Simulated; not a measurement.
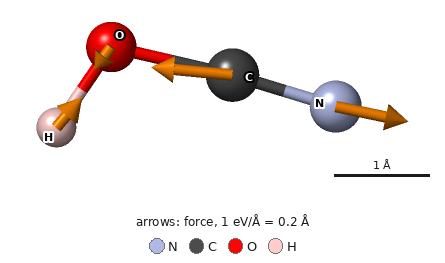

Starting geometry of CHNO with the computed forces as orange arrows. A ball-and-stick model, seen face on.

The run was meant to prepare an end point of a later path (hydrogen shift) calculation, from a guessed geometry; whether the relaxed structure still is that end point isn't judged here.

Theory: RKS PBE-D4/def2-TZVP. Settings: no spin polarisation; force threshold 0.02 eV/Å; at most 50 steps.

Is this structure relaxed? If not, where do the atoms go?

It isn't relaxed: the largest force vector, on the C atom, is 4.31 eV/Å. The final displacements follow the starting forces only in part (cosine between the two patterns 0.45). The largest move after the best rigid fit is that of the C atom, 0.069 Å. Largest moves by element: C 0.069 Å, N 0.049 Å, H 0.041 Å, O 0.017 Å. Some distances before and after: H–O 1.031 → 0.978 Å, C–N 1.136 → 1.168 Å, C–O 1.309 → 1.303 Å. The energy falls by 14.4 kJ/mol in 5 geometry steps. The largest force component goes from 3.6 to 0.0028 eV/Å.

Cost: the PBE-D4/def2-TZVP relaxation behind this (4 atoms in its input) took 3.9 s on 2 threads of Intel Xeon Platinum 8488C (Sapphire Rapids), with a peak memory of 0.14 GiB. The host was shared, and the program was a development build.
